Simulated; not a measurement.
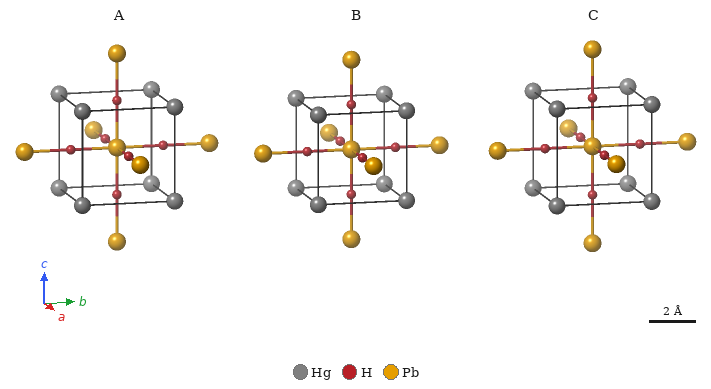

3 geometries from one relaxation of solid HgH3Pb (built on the BaTiO3 type) (coarse preliminary run), in shuffled order. A ball-and-stick model of the cell of the calculation, seen slightly off an axis.

Case: BaTiO3 type (P4/mmm, No. 123).

Theory: DFT PBE, scalar-relativistic, plane waves, PAW. (plane-wave cutoff 420 eV; k-point mesh 4 × 4 × 4; occupations gaussian; smearing width 0.1 eV; no spin polarisation; cell and atoms relaxed; force threshold 0.04 eV/Å; at most 70 steps)

Question: Order the frames from highest to lowest energy.

Answer: B, A, C. They are steps 0, 1, 4, at +0.545 eV per cell of the calculation, +82.9 meV per cell of the calculation relative to the last. No atom moves by more than 0.005 Å relative to the cell. The drawn cell changes as follows: a = b 3.990 → 4.290 Å (+7.5 %), c 4.008 → 4.332 Å (+8.1 %); the volume changes by +24.9 %. Some distances before and after: H–Pb 2.004 → 2.166 Å, H–Pb 1.995 → 2.145 Å. The space group stays P4/mmm (No. 123). The energy falls by 0.545 eV per cell of the calculation in 3 accepted moves (4 points after the start). All forces vanish by symmetry, so only the cell relaxes. Pressure: 12.66 GPa at the start and 0.20 GPa at the end. The SCF was repeated once at an unchanged geometry on a basis and grid sized afresh for the cell, which shifted the energy by 16.1 meV per cell of the calculation at most. Cost: 11 s on 1 thread of Intel(R) Xeon(R) Platinum 8259CL CPU @ 2.50GHz (Skylake/Cascade Lake) (shared host), peak memory 0.43 GiB.

Limits of the set-up: the k-point mesh is coarse for a cell with partly filled bands.
